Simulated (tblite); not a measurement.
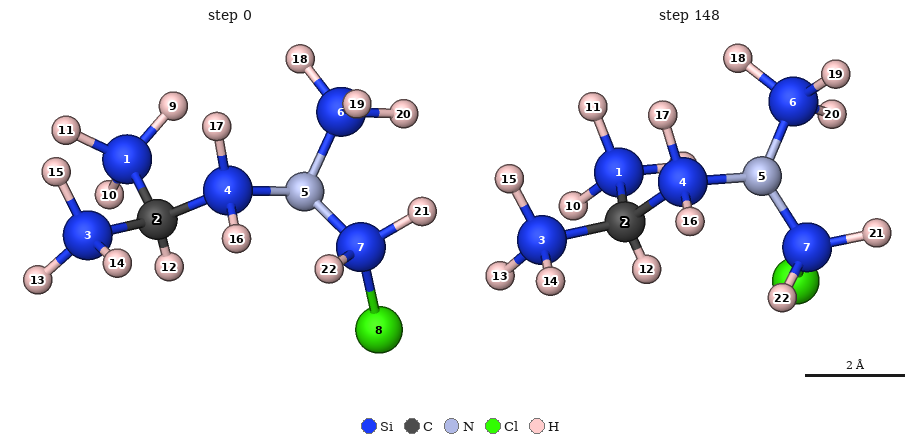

The structure of CH₁₄ClNSi₅ before (left) and after (right) a relaxation, at one scale.

A ball-and-stick model, seen at a tilt.

Theory: GFN2-xTB geometry optimisation, gas phase in tblite. 

### Summarise the run.

The energy falls by 29.6 kcal/mol in 148 geometry steps. The largest move after the best rigid fit is that of H9, 1.63 Å. Largest moves by element: H 1.63 Å, Cl 1.61 Å, N 0.87 Å, Si 0.70 Å, C 0.41 Å. Near-neighbour distances that change, for instance: Si7–Cl8 2.083 → 2.007 Å, Si1–C2 1.833 → 1.905 Å, N5–Si7 1.797 → 1.727 Å, N5–Si6 1.794 → 1.743 Å. Among the angles between lasting bonds that change: Si6–N5–Si7 104.7° → 119.5°, Si4–N5–Si6 107.2° → 121.7°, Si4–N5–Si7 110.1° → 118.6°. Among other motions, groups turn about Si1–C2 by about 50°.

Time and hardware: the GFN2-xTB geometry optimisation behind this (22 atoms in its input) needed 1.9 s of wall time on one thread of AMD EPYC 9R45, with a peak memory of 0.18 GiB. The host was shared with other jobs.
